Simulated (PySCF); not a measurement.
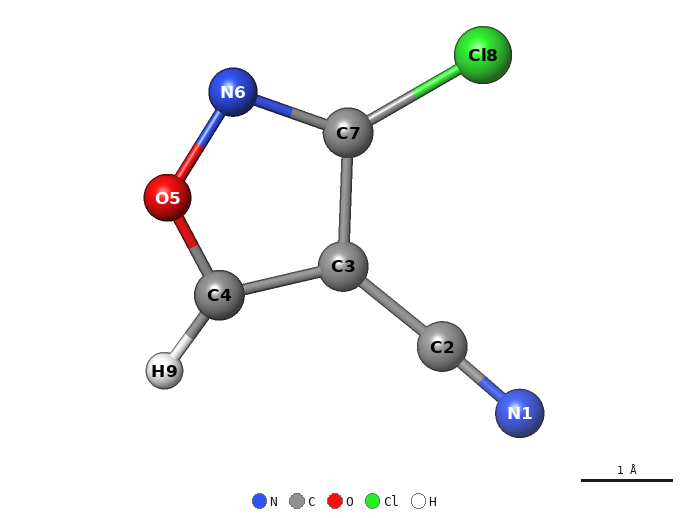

The atoms are numbered. Geometry: a frame of a GFN2-xTB molecular-dynamics simulation, not a minimum.

Estimate the angles N1–C2–C3, C2–C3–C4, C2–C3–C7, C4–C3–C7, C3–C4–O5, C3–C4–H9, O5–C4–H9, C4–O5–N6, O5–N6–C7, C3–C7–N6, C3–C7–Cl8, N6–C7–Cl8.

```csv
angle,degrees
N1–C2–C3,174.1
C2–C3–C4,128.2
C2–C3–C7,127.2
C4–C3–C7,102.7
C3–C4–O5,107.2
C3–C4–H9,127.6
O5–C4–H9,118.1
C4–O5–N6,118.8
O5–N6–C7,102.6
C3–C7–N6,108.6
C3–C7–Cl8,121.1
N6–C7–Cl8,130.1
```

The PBE0/pcSseg-1 NMR shielding run behind this (9 atoms in its input) needed 37 s on one thread (processor not recorded).
